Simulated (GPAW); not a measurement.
# Na chain with one Ti atom in line: one junction, four ways to compute it

The conductance of a Na chain with one Ti atom in line at zero bias, for electrons of each energy, on one geometry (GPAW), by PBE and DZP basis; PBE and SZP basis; PBE and SZ basis; LDA and DZP basis. SZ, SZP and DZP are atomic-orbital bases of growing size. The atoms stand where they were built, without relaxation. Both spins are treated alike.

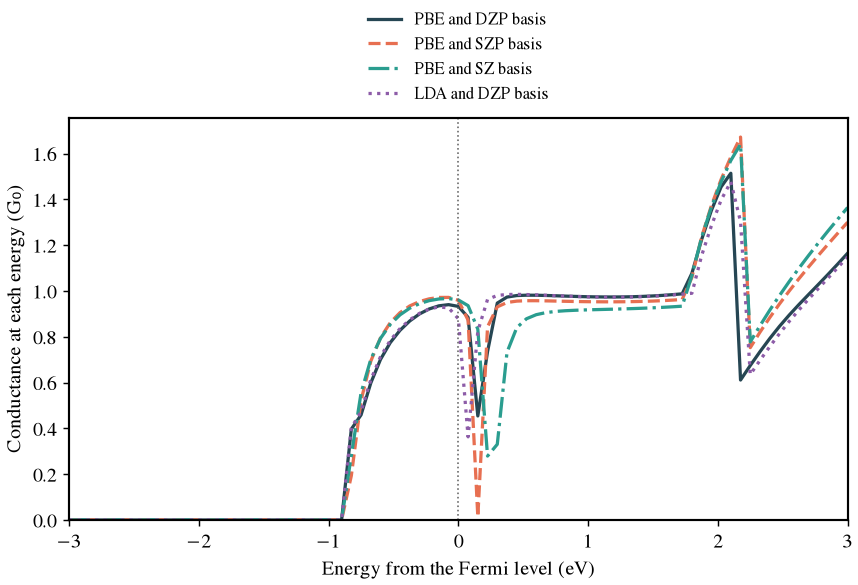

| run | conductance at the Fermi level (G₀ = 2e²/h) |
| --- | --- |
| PBE and DZP basis | 0.933 |
| PBE and SZP basis | 0.959 |
| PBE and SZ basis | 0.961 |
| LDA and DZP basis | 0.879 |

At the Fermi level the conductances lie within 10 % of each other. The largest difference from the first one anywhere in the window is 1.1 G₀. Peaks and dips narrower than the step between energies can be missed or misdrawn.

Wall times in the study that this comes from, which may hold more runs than are used here (GPAW, transmission, Na12Ti, 13 atoms, k-mesh 1×1×2, transverse mesh 1×1), all on 1 thread of Arm Neoverse V2, shared host:

| level | basis | wall time |
| --- | --- | --- |
| PBE, LCAO | dzp | 98 s |
| PBE, LCAO | szp(dzp) | 84 s |
| PBE, LCAO | sz(dzp) | 54 s |
| LDA, LCAO | dzp | 80 s |
